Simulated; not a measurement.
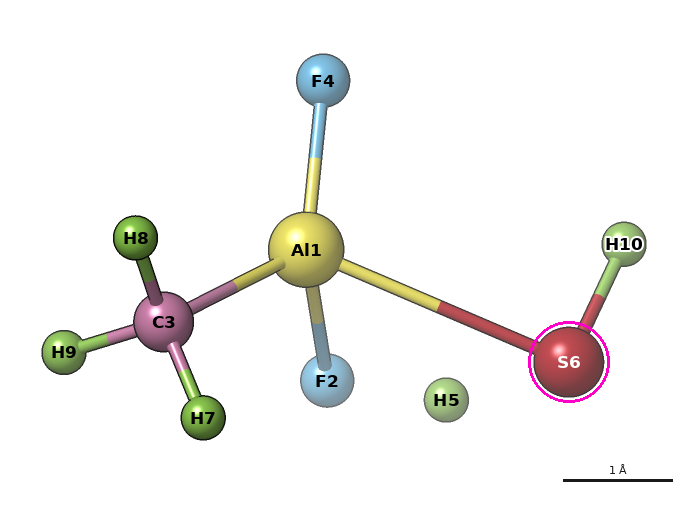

Source: calculation with the program.

Orthographic view. Atoms fade into the background with distance from the viewer. Geometry: start.

### Which atoms are bonded to the circled atom?

The circled atom is S6; it is bonded to Al1, H10.

### What is the shortest path along bonds from the circled atom to H9?

S6–Al1–C3–H9, 3 bonds; through space the two are 4.70 Å apart.

### Of Al1 and C3, which is nearer the viewer?

C3; the bond to Al1 points away from the viewer, so it looks shorter than its 1.93 Å.

### Which atom is farthest from the viewer?

F2, 1.9 Å behind the mean position.

Run time: the PBE0-D4/def2-SVP run behind this (10 atoms in its input) took 35 s (wall time) on 4 threads (processor not recorded). The program was a development build.
